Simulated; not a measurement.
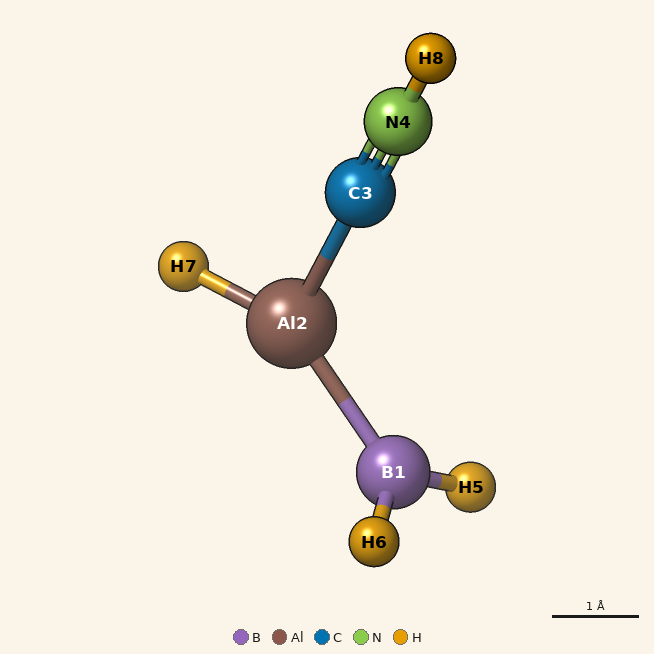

Orthographic view with a scale bar. State: charge +1, singlet. The geometry was computed by an optimisation with PBE0-D4/def2-TZVP. No frequency run is at hand to confirm it as a minimum.

Reconstruct the coordinates (Å) as seen: x to the right, y up, z towards the viewer, origin at the mean of the atomic positions.

```xyz
8
CH4AlBN
B    0.36  -1.93  -0.52
Al  -0.83  -0.18  -0.66
C   -0.03   1.35   0.52
N    0.41   2.18   1.17
H    1.26  -2.10  -1.27
H    0.13  -2.74   0.32
H   -2.10   0.49  -1.30
H    0.80   2.92   1.74
```

The PBE0-D4/def2-TZVP relaxation behind this (8 atoms in its input) took 34 s of wall time on 2 threads of Arm Neoverse V2. The host was shared, and the program was a development build.
